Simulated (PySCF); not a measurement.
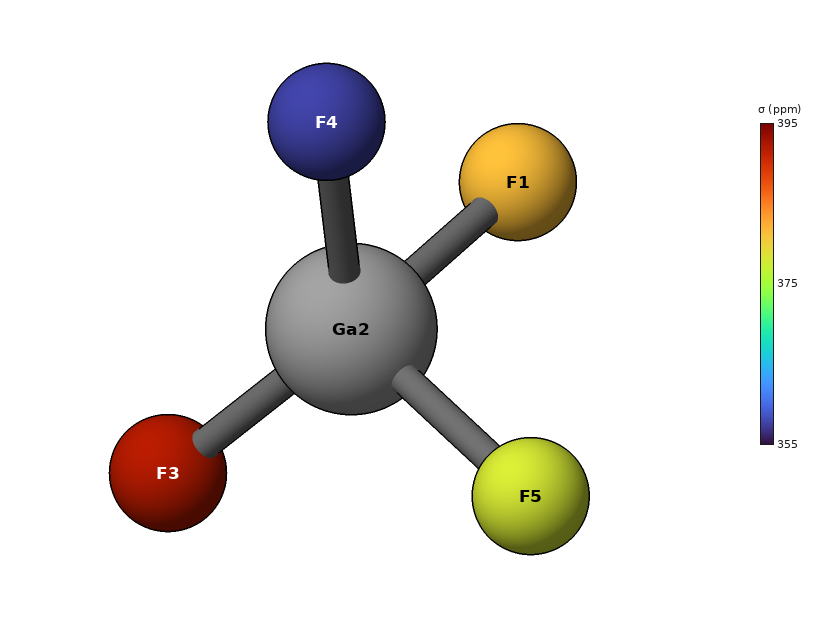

Atoms are coloured by their isotropic NMR shieldings (F only, the others grey). Charge −1, singlet. Geometry: a frame of a GFN2-xTB molecular-dynamics simulation, not a minimum. Properties computed with GIAO PBE0/pcSseg-1 NMR shielding, non-relativistic, gas phase (PySCF 2.14.0).

Give the isotropic NMR shieldings of the F atoms atom by atom.

| atom | σ (ppm) |
| --- | --- |
| F1 | 381.4 |
| F3 | 392.0 |
| F4 | 357.7 |
| F5 | 378.0 |

Run time: the PBE0/pcSseg-1 NMR shielding run behind this (5 atoms in its input) took 12 s of wall time on one thread (processor not recorded).
